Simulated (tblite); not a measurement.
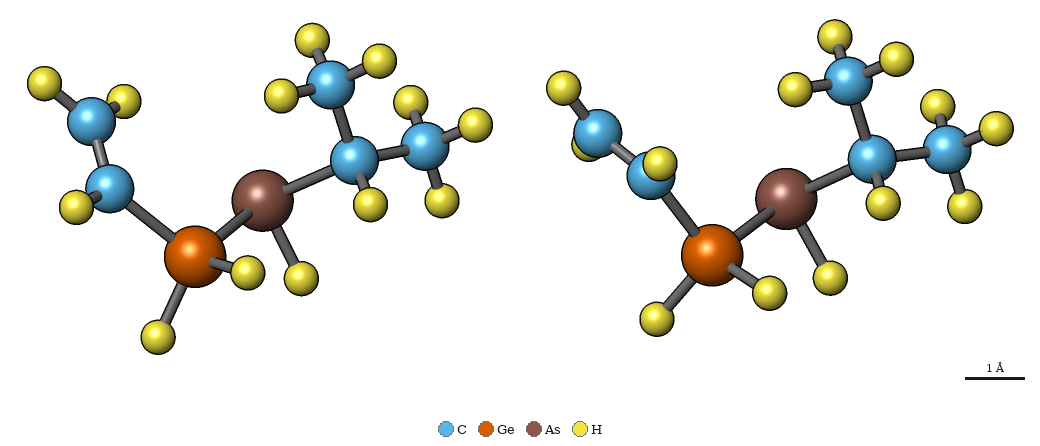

Two geometries of C$_{5}$H$_{13}$AsGe, drawn at one scale. One is the start of a relaxation, the other its converged end. A ball-and-stick model, seen at a tilt.

The calculation used tblite, GFN2-xTB geometry optimisation, gas phase. 

Question: Which of the two is the end point?

Answer: The left one is the relaxed one. The atom that moves furthest after the best rigid fit is an H atom (1.34 Å). Largest moves by element: H 1.34 Å, C 0.43 Å, Ge 0.13 Å, As 0.09 Å. Among the contacts that change: C–Ge 1.905 → 1.960 Å, As–H 1.560 → 1.508 Å, C–H 1.119 → 1.090 Å, Ge–H 1.544 → 1.521 Å. Among the angles between lasting bonds that change: H–Ge–H 109.4° → 101.4°, As–Ge–H 108.4° → 116.0°, As–Ge–H 109.4° → 114.2°. Groups turn about C–Ge by about 60°. After 105 geometry steps the energy has fallen by 4.99 kcal/mol. Cost: 1.6 s on 1 thread of Arm Neoverse N1, on a shared host.
